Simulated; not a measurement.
# Calculations on GeH3O2F3

### Relaxation

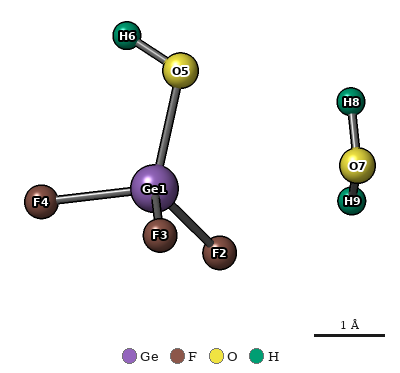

This is the input geometry for a relaxation of GeH3O2F3. A ball-and-stick model, seen at a tilt.

The run was meant to prepare an end point of a later path (reaction) calculation, from a guessed geometry; whether the relaxed structure still is that end point isn't judged here.

All numbers below come from an electronic-structure code, RKS PBE0-D4/def2-SVP.

Input
```yaml
crystal:
  periodic: [false, false, false]
  atoms:
    - { symbol: Ge, position_ang: [-0.103943, 0.078332, 0.005945] }
    - { symbol: F, position_ang: [0.18498, 0.25441, 1.671262] }
    - { symbol: F, position_ang: [1.326739, 0.37896, -0.861605] }
    - { symbol: F, position_ang: [-1.190816, 1.33828, -0.410387] }
    - { symbol: O, position_ang: [-0.89741, -1.425215, -0.361487] }
    - { symbol: H, position_ang: [-1.769693, -1.265127, -0.748416] }
    - { symbol: O, position_ang: [1.474551, -2.122776, 1.194757] }
    - { symbol: H, position_ang: [0.736084, -2.718573, 1.009558] }
    - { symbol: H, position_ang: [1.159206, -1.60869, 1.971374] }
basis:
  gaussian: { orbitals: def2-SVP }
hamiltonian:
  xc: pbe0
  dispersion: d4
relax:
  f_tol: 0.03
  max_steps: 50
```

Launched with:
```bash
dft run input.yaml --threads 4 --pin off --max-ram 5120MiB --backend cpu --events-out ev --progress --plain --runs-dir out
```

Predict the outcome.

Answer. The energy falls by 0.336 eV in 6 accepted moves (9 points after the start). Largest force component: 0.66 eV/Å at the start, 0.017 eV/Å at the end. The line search rejected the trial steps at points 4, 6, 8 of the run, counted from 0. O7 moves most after the best rigid fit: 0.50 Å. Largest moves by element: O 0.50 Å, H 0.29 Å, Ge 0.27 Å, F 0.27 Å. Among the contacts that change: Ge1–O7 2.958 → 2.189 Å, Ge1–F2 1.699 → 1.730 Å, Ge1–O5 1.739 → 1.758 Å, Ge1–F4 1.715 → 1.734 Å. New bonds form, among them: Ge1–O7 (2.96 → 2.19 Å). Among the angles between lasting bonds that change: F4–Ge1–O5 107.1° → 99.1°, F2–Ge1–F4 105.6° → 99.4°, F2–Ge1–O5 112.0° → 118.2°.

The structure at the end:

```xyz
9

Ge    0.0130   -0.1229    0.1489
F     0.0997    0.3465    1.8114
F     1.4299    0.2519   -0.7373
F    -1.0488    1.1149   -0.4395
O    -0.9481   -1.5357   -0.2663
H    -1.7493   -1.2555   -0.7274
O     1.2226   -1.7607    0.9529
H     0.6376   -2.5225    0.8211
H     1.2630   -1.6063    1.9072
```

After the run, drawn alike:

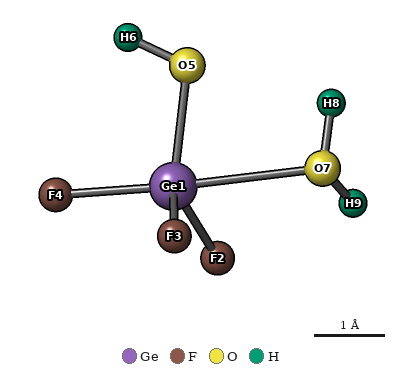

### Relaxation

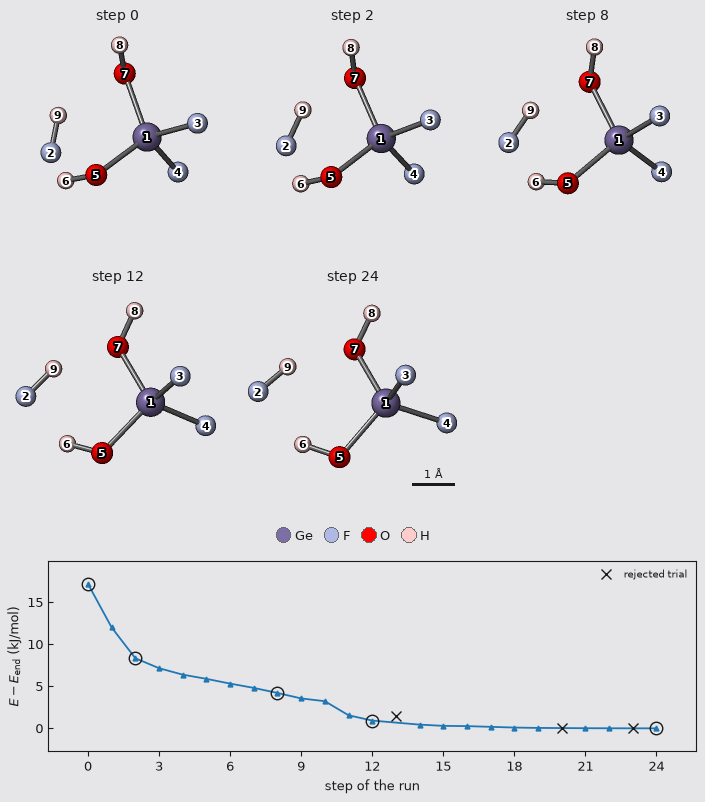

Frames of a relaxation of GeH$_{3}$O$_{2}$F$_{3}$, marked on the history of the run. The picture is a ball-and-stick view, seen at a tilt.

The run was meant to prepare an end point of a later path (reaction) calculation, from a guessed geometry; whether the relaxed structure still is that end point isn't judged here.

Method: RKS PBE0-D4/def2-SVP.

Input
```yaml
crystal:
  periodic: [false, false, false]
  atoms:
    - { symbol: Ge, position_ang: [0.354989, -0.44501, -0.366442] }
    - { symbol: F, position_ang: [-1.016054, -0.703421, 2.156178] }
    - { symbol: F, position_ang: [1.137572, -0.55024, -1.887737] }
    - { symbol: F, position_ang: [0.292058, 1.209093, 0.061575] }
    - { symbol: O, position_ang: [-1.205389, -1.175218, -0.565773] }
    - { symbol: H, position_ang: [-1.638783, -1.197861, 0.300871] }
    - { symbol: O, position_ang: [1.390362, -1.202445, 0.846456] }
    - { symbol: H, position_ang: [1.771197, -2.035163, 0.536082] }
    - { symbol: H, position_ang: [-0.166252, -0.990135, 2.389789] }
basis:
  gaussian: { orbitals: def2-SVP }
hamiltonian:
  xc: pbe0
  dispersion: d4
relax:
  f_tol: 0.03
  max_steps: 50
```

Launched with:
```bash
dft run input.yaml --threads 4 --pin off --max-ram 5120MiB --backend cpu --events-out ev --progress --plain --runs-dir out
```

**Describe the path.**

The largest move after the best rigid fit is that of F2, 1.15 Å. Largest moves by element: F 1.15 Å, H 1.00 Å, O 0.91 Å, Ge 0.16 Å. Some distances before and after: F2–H9 0.927 → 0.947 Å, Ge1–O5 1.734 → 1.720 Å, O5–H6 0.969 → 0.979 Å, Ge1–O7 1.765 → 1.771 Å. Bond angles that change, for instance: F3–Ge1–O5 106.4° → 114.7°, O5–Ge1–O7 115.2° → 108.3°, F4–Ge1–O7 105.3° → 109.9°. Among other motions, groups turn about Ge1–O7 by about 85°, Ge1–O5 by about 70°. The energy falls by 17.2 kJ/mol in 21 accepted moves (24 points after the start). Largest force component: 0.31 eV/Å at the start, 0.0062 eV/Å at the end. The line search rejected the trial steps at points 13, 20, 23 of the run, counted from 0. The forces were under the threshold at step 19 (counted from 0), but the run went on from there. The run took 45 s on 4 threads of Arm Neoverse V2, with other jobs on the host, peak memory 0.3 GiB. From step 0 to 2: H9 moves most (0.39 Å), energy −8.85 kJ/mol. From step 2 to 8: F2 moves most (0.36 Å), energy −4.13 kJ/mol. From step 8 to 12: H8 moves most (0.50 Å), energy −3.29 kJ/mol. From step 12 to 24: F2 moves most (0.33 Å), energy −0.92 kJ/mol.

```tsv
step	E − E(0), kJ/mol	largest force component, eV/Å	note
0	0.00	0.3102	
1	-5.19	0.9710	
2	-8.85	0.5973	
3	-10.03	0.5071	
4	-10.80	0.0779	
5	-11.30	0.1409	
6	-11.86	0.3825	
7	-12.37	0.2690	
8	-12.98	0.1244	
9	-13.63	0.4734	
10	-13.96	0.5025	
11	-15.63	0.1559	
12	-16.26	0.0867	
13	-15.70	0.8985	rejected
14	-16.74	0.1047	
15	-16.89	0.1614	
16	-16.92	0.1381	
17	-17.01	0.0783	
18	-17.09	0.0308	
19	-17.13	0.0134	
20	-17.12	0.1644	rejected
21	-17.17	0.0354	
22	-17.18	0.0447	
23	-17.17	0.0241	rejected
24	-17.19	0.0062
```

### Path

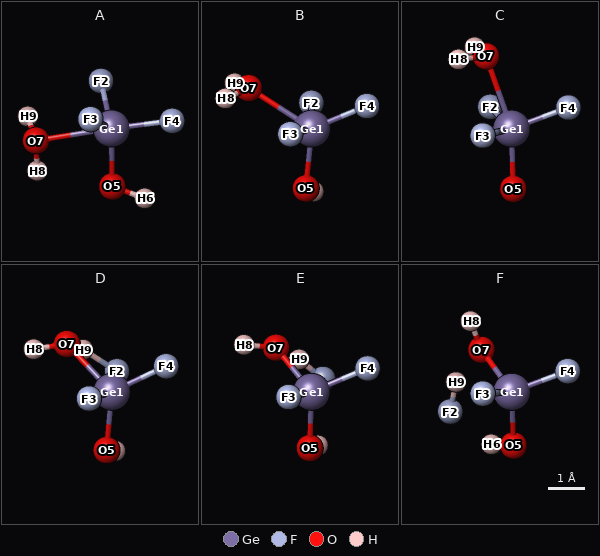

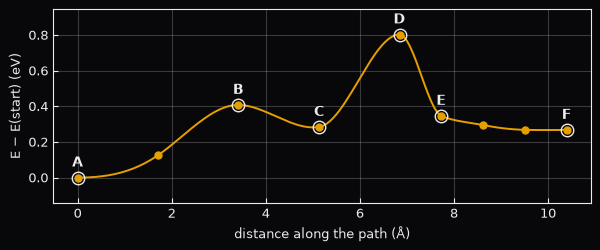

NEB run on GeH$_{3}$O$_{2}$F$_{3}$. Images are numbered from 0 (start) to 8 (end). Frames A to F are images 0, 2, 3, 4, 5, 8. The picture is a ball-and-stick view, seen at a tilt.

Theory: RKS PBE0-D4/def2-SVP. Run with 7 movable images; climbing image; force threshold 0.03 eV/Å; iteration limit 60; starting path through a guess of the saddle point.

Q: What happens along the path, and what is the barrier?

A: The path has more than one stage, and so few images may leave a stage unresolved. Breaking: Ge1–F2 (1.73 → 2.04 at the top → 3.21 Å), O7–H9 (0.97 → 1.15 at the top → 1.67 Å). Forming: F2–H9 (2.28 → 1.21 at the top → 0.95 Å). The energy climbs by 0.80 eV to image 4 and then falls by 0.54 eV, so the end point sits at +0.27 eV. The profile has 2 maxima (images 2, 4) with a dip at image 3 (+0.28 eV), so the process runs in steps. The band converged in 33 iterations. The largest component of the band force went from 310 to 0.024 eV/Å. The climbing image converged on the top of the path. Its vibrational analysis gives one imaginary mode (616i cm⁻¹), as a transition state must have.
